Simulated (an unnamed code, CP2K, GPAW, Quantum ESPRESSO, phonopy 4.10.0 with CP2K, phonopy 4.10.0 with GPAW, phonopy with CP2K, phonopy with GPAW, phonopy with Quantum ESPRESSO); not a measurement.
# LiCaBr3 (Pm-3m): modes at Γ in several programs, part 2 of 2

Aim: the zone-centre modes of LiCaBr3 (Pm-3m) from the forces on displaced atoms, in more than one program.

Quantum ESPRESSO 7.5; DFT LDA, scalar-relativistic, plane waves, PseudoDojo norm-conserving pseudopotentials (first level; the others are named where they enter).

So far, highest optical zone-centre mode (no LO-TO term) (cm⁻¹): step 5 (from forces to phonons, Quantum ESPRESSO LDA (own cell)) 248.

The structure was built from a prototype and need not be the compound's stable phase.

### Step 7. Forces on displaced atoms, GPAW LDA (own cell)

Level of this step: DFT LDA, scalar-relativistic, plane waves, GPAW PAW setups (GPAW).

The input, forces.py:

```python
import os
import numpy as np
from ase.io import read, write
from gpaw import GPAW, PW, FermiDirac
from glob import glob
from ase.parallel import parprint, world

def calculator(label):
    return GPAW(mode=PW(650), xc='LDA', kpts={'size': (4, 4, 4), 'gamma': True}, occupations=FermiDirac(0.01),
                convergence={'forces': 1e-4, 'density': 1e-7}, maxiter=200, txt=label + '.txt')

forces = []
for name in sorted(glob('POSCAR-*')):
    atoms = read(name, format='vasp')
    atoms.calc = calculator(name.replace('POSCAR', 'disp'))
    forces.append(atoms.get_forces())
    parprint(name, 'energy', round(atoms.get_potential_energy(), 6), 'eV  largest force', round(float(abs(forces[-1]).max()), 5), 'eV/A', flush=True)
if world.rank == 0:
    np.save('forces.npy', np.array(forces))
```

The input, POSCAR:

```
Li Ca Br
 1.0000000000000000
     5.4875431999999975    0.0000000000000000    0.0000000000000000
     0.0000000000000000    5.4875431999999975    0.0000000000000000
     0.0000000000000000    0.0000000000000000    5.4875431999999975
 Li  Ca  Br 
   1   1   3
Direct
  0.0000000000000000  0.0000000000000000  0.0000000000000000
  0.4999999999999999  0.4999999999999999  0.4999999999999999
  0.4999999999999999  0.4999999999999999  0.0000000000000000
  0.4999999999999999  0.0000000000000000  0.4999999999999999
  0.0000000000000000  0.4999999999999999  0.4999999999999999
```

The input, displace.py:

```python
import phonopy
from phonopy.interface.calculator import read_crystal_structure, write_supercells_with_displacements

cell, info = read_crystal_structure('POSCAR', interface_mode='vasp')
ph = phonopy.Phonopy(cell, supercell_matrix=[1, 1, 1], primitive_matrix='P')
ph.generate_displacements(distance=0.02)
write_supercells_with_displacements('vasp', ph.supercell, ph.supercells_with_displacements)
ph.save('phonopy_disp.yaml')
print(len(ph.supercells_with_displacements), 'displaced supercells of', len(ph.supercell), 'atoms')
```

The run is started by

```console
> python displace.py
> mpirun -n 4 gpaw python forces.py
```

What it wrote:

```text
POSCAR-001 energy -18.444829 eV  largest force 0.01396 eV/A
POSCAR-002 energy -18.443564 eV  largest force 0.12045 eV/A
POSCAR-003 energy -18.443936 eV  largest force 0.10776 eV/A
```

Numbers from this step:

```
net force left over, by displaced cell : 0, 0, 0 eV/Å
```

The largest force components lie between 0.014 and 0.12 eV/Å. The forces are taken at 650 eV, well under the cutoff of the relaxation, so they carry a larger basis error.

### Step 8. Force constants by phonopy, GPAW LDA (own cell)

The input, phonons.py:

```python
import numpy as np
import phonopy

ph = phonopy.load('phonopy_disp.yaml', produce_fc=False, is_nac=False)
f = np.load('forces.npy')
ph.forces = f - f.mean(axis=1, keepdims=True)
ph.produce_force_constants()
ph.symmetrize_force_constants()
ph.run_qpoints([[0, 0, 0]])
print('THz', np.round(ph.qpoints.frequencies[0], 3))
ph.set_irreps([0, 0, 0], degeneracy_tolerance=0.05)
ph.show_irreps()
```

The run is started by

```console
> python phonons.py
```

What it wrote:

```text
THz [-5.106 -5.106 -5.106 -0.908 -0.908 -0.908 -0.    -0.    -0.     1.971
  1.971  1.971  7.455  7.455  7.455]

-------------------------------
  Irreducible representations
-------------------------------
q-point: [0. 0. 0.]
Point group: m-3m
Point group at q-point: m-3m

Original rotation matrices:

     1         2         3         4         5         6
 --------  --------  --------  --------  --------  --------
  1  0  0  -1  0  0   0 -1  0   0  1  0  -1  0  0   1  0  0
  0  1  0   0 -1  0   1  0  0  -1  0  0   0 -1  0   0  1  0
  0  0  1   0  0 -1   0  0  1   0  0 -1   0  0  1   0  0 -1

     7         8         9        10        11        12
 --------  --------  --------  --------  --------  --------
  0  1  0   0 -1  0   1  0  0  -1  0  0   0 -1  0   0  1  0
 -1  0  0   1  0  0   0 -1  0   0  1  0  -1  0  0   1  0  0
  0  0  1   0  0 -1   0  0 -1   0  0  1   0  0 -1   0  0  1

    13        14        15        16        17        18
 --------  --------  --------  --------  --------  --------
 -1  0  0   1  0  0   0  1  0   0 -1  0   0  0  1   0  0 -1
  0  1  0   0 -1  0   1  0  0  -1  0  0   1  0  0  -1  0  0
  0  0 -1   0  0  1   0  0 -1   0  0  1   0  1  0   0 -1  0

    19        20        21        22        23        24
 --------  --------  --------  --------  --------  --------
  0  0  1   0  0 -1   0  0  1   0  0 -1   0  0  1   0  0 -1
  0 -1  0   0  1  0  -1  0  0   1  0  0   0  1  0   0 -1  0
  1  0  0  -1  0  0   0 -1  0   0  1  0  -1  0  0   1  0  0

    25        26        27        28        29        30
 --------  --------  --------  --------  --------  --------
  0  0 -1   0  0  1   0  0 -1   0  0  1   0  0 -1   0  0  1
  1  0  0  -1  0  0   0 -1  0   0  1  0  -1  0  0   1  0  0
  0 -1  0   0  1  0  -1  0  0   1  0  0   0  1  0   0 -1  0

    31        32        33        34        35        36
 --------  --------  --------  --------  --------  --------
  0  0 -1   0  0  1   0  1  0   0 -1  0   1  0  0  -1  0  0
[...]
37        38        39        40        41        42
 --------  --------  --------  --------  --------  --------
[...]
43        44        45        46        47        48
 --------  --------  --------  --------  --------  --------
[...]
Transformation matrix:

 1.000  0.000  0.000
 0.000  1.000  0.000
 0.000  0.000  1.000

Rotation matrices after transformation matrix:

     E         i        C4        S4       C4^2       sgh
 --------  --------  --------  --------  --------  --------
[...]
C4        S4       C4^2       sgh       C2        sgd
 --------  --------  --------  --------  --------  --------
[...]
C4^2       sgh       C2        sgd       C3        S6
 --------  --------  --------  --------  --------  --------
[...]
C2        sgd       C3        S6        C4        S4
 --------  --------  --------  --------  --------  --------
[...]
C3        S6        C2        sgd       C3        S6
 --------  --------  --------  --------  --------  --------
[...]
C4        S4        C3        S6        C4        S4
 --------  --------  --------  --------  --------  --------
[...]
0  1  0   0 -1  0   0  0  1   0  0 -1   0  0  1   0  0 -1
  1  0  0  -1  0  0   1  0  0  -1  0  0   0 -1  0   0  1  0

    C3        S6        C2        sgd       C3        S6
 --------  --------  --------  --------  --------  --------
  0 -1  0   0  1  0  -1  0  0   1  0  0   0 -1  0   0  1  0
  0  0  1   0  0 -1   0  0  1   0  0 -1   0  0 -1   0  0  1
 -1  0  0   1  0  0   0  1  0   0 -1  0   1  0  0  -1  0  0

    C2        sgd       C3        S6        C4        S4
 --------  --------  --------  --------  --------  --------
 -1  0  0   1  0  0   0  1  0   0 -1  0   1  0  0  -1  0  0
  0  0 -1   0  0  1   0  0 -1   0  0  1   0  0 -1   0  0  1
  0 -1  0   0  1  0  -1  0  0   1  0  0   0  1  0   0 -1  0

Character table:

  1 (  -5.106): T1u
    ( 3,   0.0) ( 3, 180.0) ( 1,   0.0) ( 1, 180.0) ( 1, 180.0) ( 1,   0.0)
    ( 1,   0.0) ( 1, 180.0) ( 1, 180.0) ( 1,   0.0) ( 1, 180.0) ( 1,   0.0)
    ( 1, 180.0) ( 1,   0.0) ( 1, 180.0) ( 1,   0.0) ( 0,   0.0) ( 0,   0.0)
    ( 1, 180.0) ( 1,   0.0) ( 0,   0.0) ( 0,   0.0) ( 1,   0.0) ( 1, 180.0)
    ( 0,   0.0) ( 0,   0.0) ( 1, 180.0) ( 1,   0.0) ( 0,   0.0) ( 0,   0.0)
    ( 1,   0.0) ( 1, 180.0) ( 0,   0.0) ( 0,   0.0) ( 1,   0.0) ( 1, 180.0)
    ( 0,   0.0) ( 0,   0.0) ( 1, 180.0) ( 1,   0.0) ( 0,   0.0) ( 0,   0.0)
    ( 1, 180.0) ( 1,   0.0) ( 0,   0.0) ( 0,   0.0) ( 1,   0.0) ( 1, 180.0)

  4 (  -0.908): T2u
    ( 3,   0.0) ( 3, 180.0) ( 1, 180.0) ( 1,   0.0) ( 1, 180.0) ( 1,   0.0)
    ( 1, 180.0) ( 1,   0.0) ( 1, 180.0) ( 1,   0.0) ( 1,   0.0) ( 1, 180.0)
    ( 1, 180.0) ( 1,   0.0) ( 1,   0.0) ( 1, 180.0) ( 0,   0.0) ( 0,   0.0)
    ( 1,   0.0) ( 1, 180.0) ( 0,   0.0) ( 0,   0.0) ( 1, 180.0) ( 1,   0.0)
    ( 0,   0.0) ( 0,   0.0) ( 1,   0.0) ( 1, 180.0) ( 0,   0.0) ( 0,   0.0)
    ( 1, 180.0) ( 1,   0.0) ( 0,   0.0) ( 0,   0.0) ( 1, 180.0) ( 1,   0.0)
    ( 0,   0.0) ( 0,   0.0) ( 1,   0.0) ( 1, 180.0) ( 0,   0.0) ( 0,   0.0)
    ( 1,   0.0) ( 1, 180.0) ( 0,   0.0) ( 0,   0.0) ( 1, 180.0) ( 1,   0.0)

  7 (  -0.000): T1u
[...]
10 (   1.971): T1u
[...]
13 (   7.455): T1u
    ( 3,   0.0) ( 3, 180.0) ( 1,   0.0) ( 1, 180.0) ( 1, 180.0) ( 1,   0.0)
    ( 1,   0.0) ( 1, 180.0) ( 1, 180.0) ( 1,   0.0) ( 1, 180.0) ( 1,   0.0)
    ( 1, 180.0) ( 1,   0.0) ( 1, 180.0) ( 1,   0.0) ( 0,   0.0) ( 0,   0.0)
    ( 1, 180.0) ( 1,   0.0) ( 0,   0.0) ( 0,   0.0) ( 1,   0.0) ( 1, 180.0)
    ( 0,   0.0) ( 0,   0.0) ( 1, 180.0) ( 1,   0.0) ( 0,   0.0) ( 0,   0.0)
    ( 1,   0.0) ( 1, 180.0) ( 0,   0.0) ( 0,   0.0) ( 1,   0.0) ( 1, 180.0)
    ( 0,   0.0) ( 0,   0.0) ( 1, 180.0) ( 1,   0.0) ( 0,   0.0) ( 0,   0.0)
    ( 1, 180.0) ( 1,   0.0) ( 0,   0.0) ( 0,   0.0) ( 1,   0.0) ( 1, 180.0)
```

Numbers from this step:

* highest optical zone-centre mode (no LO-TO term): 248.7 cm⁻¹
* lowest optical zone-centre mode: -170.3 cm⁻¹

No LO-TO term; unit eigenvectors of the mass-weighted matrix. The modes at Γ (shares of kinetic energy by element, %) (negative means imaginary):

```tsv
mode	frequency (cm⁻¹)	symmetry	Li %	Ca %	Br %
1	-170.3	T1u	95	0	5
2	-170.3	T1u	95	0	5
3	-170.3	T1u	95	0	5
4	-30.3	T2u	0	0	100
5	-30.3	T2u	0	0	100
6	-30.3	T2u	0	0	100
7	0.0	T1u	2	14	84
8	0.0	T1u	2	14	84
9	0.0	T1u	2	14	84
10	65.7	T1u	3	26	71
11	65.7	T1u	3	26	71
12	65.7	T1u	3	26	71
13	248.7	T1u	0	60	40
14	248.7	T1u	0	60	40
15	248.7	T1u	0	60	40
```

The highest optical mode goes from 247.9 cm⁻¹ in the first level to 248.7 cm⁻¹, in a cell 0.7 % larger.

### Step 9. The two compared: Quantum ESPRESSO LDA PseudoDojo 66 (own cell) and GPAW LDA 650 (own cell)

Modes are matched by rank at each shared wavevector, so modes of unlike symmetry can be paired where their order differs.

Worked out from the results:

- root-mean-square difference: 0.55 cm⁻¹
- largest difference: 0.8 cm⁻¹

Mode numbers are those of the first run; the acoustic modes at Γ are left out. Frequencies side by side, by row:

```tsv
q (reciprocal lattice)	mode	Quantum ESPRESSO LDA PseudoDojo 66 (own cell) (cm⁻¹)	GPAW LDA 650 (own cell) (cm⁻¹)
0 0 0	1	-170.8	-170.3
0 0 0	2	-170.8	-170.3
0 0 0	3	-170.8	-170.3
0 0 0	4	-29.92	-30.29
0 0 0	5	-29.92	-30.29
0 0 0	6	-29.92	-30.29
0 0 0	10	66.22	65.74
0 0 0	11	66.22	65.74
0 0 0	12	66.22	65.74
0 0 0	13	247.9	248.7
0 0 0	14	247.9	248.7
0 0 0	15	247.9	248.7
```

The largest difference on the solved modes is 0.80 cm⁻¹, 0.32 % of the first level's highest frequency.

### Step 10. Displaced cells, CP2K GFN1-xTB

Extended tight binding keeps a minimal basis and fitted matrix elements, to save cost against DFT; its parameters were fitted to molecules.

This step: GFN1-xTB tight binding, periodic (CP2K 2026.2).

The input, forces.py:

```python
import os
import numpy as np
from ase.io import read, write
from ase.calculators.cp2k import CP2K
from glob import glob

INP = '''&FORCE_EVAL
 &DFT
  &QS
   METHOD xTB
   EPS_DEFAULT 1E-12
   &XTB
    GFN_TYPE 1
    DO_EWALD T
    CHECK_ATOMIC_CHARGES F
   &END
  &END
  &POISSON
   &EWALD
    EWALD_TYPE SPME
    ALPHA 1.0
    GMAX 75
   &END
  &END
  &KPOINTS
   SCHEME MONKHORST-PACK 4 4 4
   GAMMA_CENTERED T
  &END
  &SCF
   EPS_SCF 1E-6
   SCF_GUESS ATOMIC
   ADDED_MOS 10
   &DIAGONALIZATION
   &END
   &MIXING
    METHOD BROYDEN_MIXING
    ALPHA 0.2
    NBUFFER 10
   &END
   &SMEAR
    METHOD FERMI_DIRAC
    ELECTRONIC_TEMPERATURE 300
   &END
  &END
 &END
&END'''

def calculator(label):
    return CP2K(command='mpirun -n 4 cp2k.psmp -s', label=label, xc=None, basis_set=None, basis_set_file=None, potential_file=None,
                pseudo_potential=None, cutoff=None, max_scf=200, poisson_solver=None, stress_tensor=False, print_level='MEDIUM', inp=INP)

forces = []
for name in sorted(glob('POSCAR-*')):
    atoms = read(name, format='vasp')
    atoms.calc = calculator(name.replace('POSCAR', 'disp'))
    forces.append(atoms.get_forces())
    print(name, 'energy', round(atoms.get_potential_energy(), 6), 'eV  largest force', round(float(abs(forces[-1]).max()), 5), 'eV/A', flush=True)
    atoms.calc.close()
np.save('forces.npy', np.array(forces))
```

The input, POSCAR:

```
Li Ca Br
 1.0000000000000000
     5.4752400000000030    0.0000000000000000    0.0000000000000000
     0.0000000000000000    5.4752400000000030    0.0000000000000000
     0.0000000000000000    0.0000000000000000    5.4752400000000030
 Li  Ca  Br 
   1   1   3
Direct
  0.0000000000000000  0.0000000000000000  0.0000000000000000
  0.5000000000000000  0.5000000000000000  0.5000000000000000
  0.5000000000000000  0.5000000000000000  0.0000000000000000
  0.5000000000000000  0.0000000000000000  0.5000000000000000
  0.0000000000000000  0.5000000000000000  0.5000000000000000
```

displace.py: that of step 7 with these lines changed.

```diff
@@ -5,3 +5,3 @@
 ph = phonopy.Phonopy(cell, supercell_matrix=[1, 1, 1], primitive_matrix='P')
-ph.generate_displacements(distance=0.02)
+ph.generate_displacements(distance=0.03)
 write_supercells_with_displacements('vasp', ph.supercell, ph.supercells_with_displacements)
```

The run is started by

```console
> python displace.py
> python forces.py
```

What it wrote:

```text
POSCAR-001 energy -354.356832 eV  largest force 0.00607 eV/A
POSCAR-002 energy -354.353562 eV  largest force 0.2377 eV/A
POSCAR-003 energy -354.354507 eV  largest force 0.21128 eV/A
```

The largest force components lie between 0.0061 and 0.24 eV/Å.

### Step 11. From forces to phonons, CP2K GFN1-xTB

phonons.py is that of step 8.

The run is started by

```console
> python phonons.py
```

What it wrote:

```text
THz [-2.1   -2.1   -2.1   -0.432 -0.432 -0.432 -0.     0.     0.     2.194
  2.194  2.194  8.527  8.527  8.527]

-------------------------------
  Irreducible representations
-------------------------------
q-point: [0. 0. 0.]
Point group: m-3m
Point group at q-point: m-3m

Original rotation matrices:

     1         2         3         4         5         6
 --------  --------  --------  --------  --------  --------
  1  0  0  -1  0  0   0 -1  0   0  1  0  -1  0  0   1  0  0
  0  1  0   0 -1  0   1  0  0  -1  0  0   0 -1  0   0  1  0
  0  0  1   0  0 -1   0  0  1   0  0 -1   0  0  1   0  0 -1

     7         8         9        10        11        12
 --------  --------  --------  --------  --------  --------
[...]
13        14        15        16        17        18
 --------  --------  --------  --------  --------  --------
[...]
37        38        39        40        41        42
[...]
43        44        45        46        47        48
[...]
Transformation matrix:

 1.000  0.000  0.000
 0.000  1.000  0.000
[...]
C2        sgd       C3        S6        C4        S4
[...]
C3        S6        C2        sgd       C3        S6
[...]
C4        S4        C3        S6        C4        S4
[...]
C3        S6        C2        sgd       C3        S6
 --------  --------  --------  --------  --------  --------
[...]
C2        sgd       C3        S6        C4        S4
 --------  --------  --------  --------  --------  --------
[...]
0  0 -1   0  0  1   0  0 -1   0  0  1   0  0 -1   0  0  1
  0 -1  0   0  1  0  -1  0  0   1  0  0   0  1  0   0 -1  0

Character table:

  1 (  -2.100): T1u
    ( 3,   0.0) ( 3, 180.0) ( 1,   0.0) ( 1, 180.0) ( 1, 180.0) ( 1,   0.0)
    ( 1,   0.0) ( 1, 180.0) ( 1, 180.0) ( 1,   0.0) ( 1, 180.0) ( 1,   0.0)
    ( 1, 180.0) ( 1,   0.0) ( 1, 180.0) ( 1,   0.0) ( 0,   0.0) ( 0,   0.0)
[...]
4 (  -0.432): T2u
[...]
7 (  -0.000): T1u
[...]
10 (   2.194): T1u
[...]
13 (   8.527): T1u
[...]
( 0,   0.0) ( 0,   0.0) ( 1, 180.0) ( 1,   0.0) ( 0,   0.0) ( 0,   0.0)
    ( 1, 180.0) ( 1,   0.0) ( 0,   0.0) ( 0,   0.0) ( 1,   0.0) ( 1, 180.0)
```

Worked out from the results:

- highest optical zone-centre mode (no LO-TO term): 284.4 cm⁻¹
- lowest optical zone-centre mode: -70.05 cm⁻¹

No LO-TO term; unit eigenvectors of the mass-weighted matrix. Modes at Γ, with each element's share of the kinetic energy (negative means imaginary):

```tsv
mode	frequency (cm⁻¹)	symmetry	Li %	Ca %	Br %
1	-70.0	T1u	87	2	11
2	-70.0	T1u	87	2	11
3	-70.0	T1u	87	2	11
4	-14.4	T2u	0	0	100
5	-14.4	T2u	0	0	100
6	-14.4	T2u	0	0	100
7	0.0	T1u	2	14	84
8	0.0	T1u	2	14	84
9	0.0	T1u	2	14	84
10	73.2	T1u	11	25	65
11	73.2	T1u	11	25	65
12	73.2	T1u	11	25	65
13	284.4	T1u	0	60	40
14	284.4	T1u	0	60	40
15	284.4	T1u	0	60	40
```

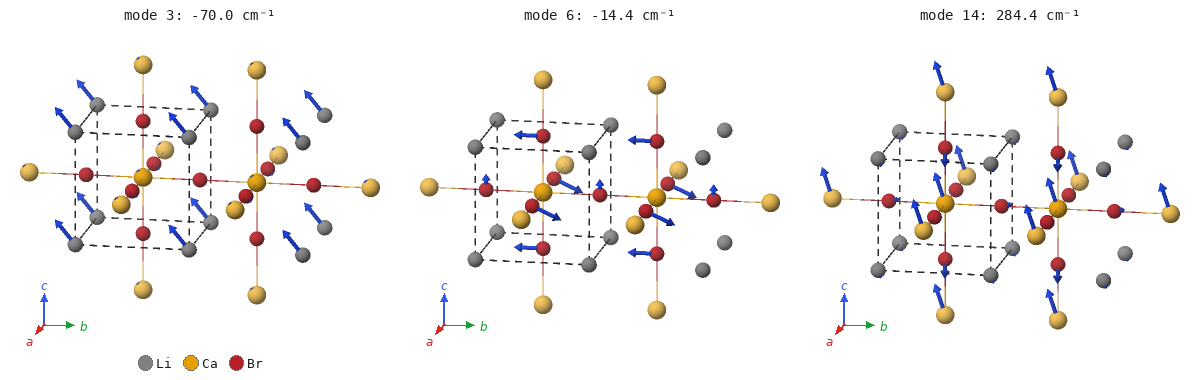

Displacement patterns of modes 3, 6 and 14 at Γ; arrows are exaggerated. 1×2×1 cells are drawn. Some periodic images of atoms are drawn too.

The highest optical mode goes from 248 cm⁻¹ in the first level to 284 cm⁻¹ in the same cell, which was relaxed with LDA and not with GFN1-xTB.

### Step 12. The two compared: Quantum ESPRESSO LDA PseudoDojo 66 (own cell) and CP2K GFN1-xTB

Worked out from the results:

```
root-mean-square difference : 54.24 cm⁻¹
largest difference          : 100.7 cm⁻¹
```

Optical modes, paired by symmetry label. Frequencies side by side, by row:

```tsv
q (reciprocal lattice)	mode	Quantum ESPRESSO LDA PseudoDojo 66 (own cell) (cm⁻¹)	CP2K GFN1-xTB (cm⁻¹)
0 0 0	1	-170.8	-70.05
0 0 0	2	-170.8	-70.05
0 0 0	3	-170.8	-70.05
0 0 0	4	-29.92	-14.41
0 0 0	5	-29.92	-14.41
0 0 0	6	-29.92	-14.41
0 0 0	10	66.22	73.18
0 0 0	11	66.22	73.18
0 0 0	12	66.22	73.18
0 0 0	13	247.9	284.4
0 0 0	14	247.9	284.4
0 0 0	15	247.9	284.4
```

The largest difference on the solved modes is 100.7 cm⁻¹, 41 % of the first level's highest frequency, on a mode that goes from 171i to 70i cm⁻¹.

### Step 13. All levels side by side

Results are set side by side.

Optical modes at the zone centre, no LO-TO term. Levels:

```tsv
level	volume (Å³/atom)	highest (cm⁻¹)	median (cm⁻¹)	lowest optical (cm⁻¹)	imaginary modes
Quantum ESPRESSO LDA PseudoDojo 66 (own cell)	32.83	247.9	18.1	-170.8	6
GPAW LDA 650 (own cell)	33.05	248.7	17.7	-170.3	6
CP2K GFN1-xTB	32.83	284.4	29.4	-70	6
```

The highest mode spans 247.9 to 284.4 cm⁻¹ over the rows.

### Step 14. Summary of results

```
space group after relaxation                                                   : Pm-3m
highest and lowest optical mode, Quantum ESPRESSO LDA PseudoDojo 66 (own cell) : 248 and -171 cm⁻¹
highest and lowest optical mode, GPAW LDA 650 (own cell)                       : 249 and -170 cm⁻¹
highest and lowest optical mode, CP2K GFN1-xTB                                 : 284 and -70 cm⁻¹
highest optical zone-centre mode (no LO-TO term) (first level)                 : 247.9 cm⁻¹
```

With Quantum ESPRESSO LDA the optical modes of LiCaBr3 at the zone centre run from 171i to 248 cm⁻¹, so the structure is a saddle point at this level. Without the LO-TO term the highest polar mode is the transverse one. In the first level's cell, CP2K GFN1-xTB misses Quantum ESPRESSO LDA PseudoDojo 66 by 22 % of its highest frequency (root mean square). Each in its own relaxed cell, GPAW LDA 650 misses Quantum ESPRESSO LDA PseudoDojo 66 by 0.22 % of its highest frequency (root mean square). GPAW LDA 650 (own cell) and CP2K GFN1-xTB stand 22 % apart by the same measure. Imaginary modes count as negative numbers here; near zero a small change of the force constants moves a frequency far, so these shares overstate differences in soft modes and another measure could rank the levels otherwise. Where modes are paired by rank, a crossing of modes can hide larger changes than these shares show. Every level has imaginary modes at the zone centre, so this structure is a saddle point. No LO-TO term was added to the displaced-cell results, so polar modes near Γ lack their splitting. Fitted and semiempirical models are trusted only near the systems that they were fitted to. These are harmonic frequencies at zero temperature: anharmonic shifts and linewidths and thermal expansion are left out. The unnamed code's run uses PAW files made for PBE under another functional. The structure is a hypothetical one, built on a prototype.

[Host names and launcher messages were left out of these logs when they were recorded.]

[Logs are printed without paths, hosts, clocks, repeated set-up lines and the standing remarks that a program may print on its own settings, such as how far it seeks lower states.]

[Hosts, paths, dates, database ids (printed as entryN), source tags and the programs' standing remarks are cut or masked in the printed files.]
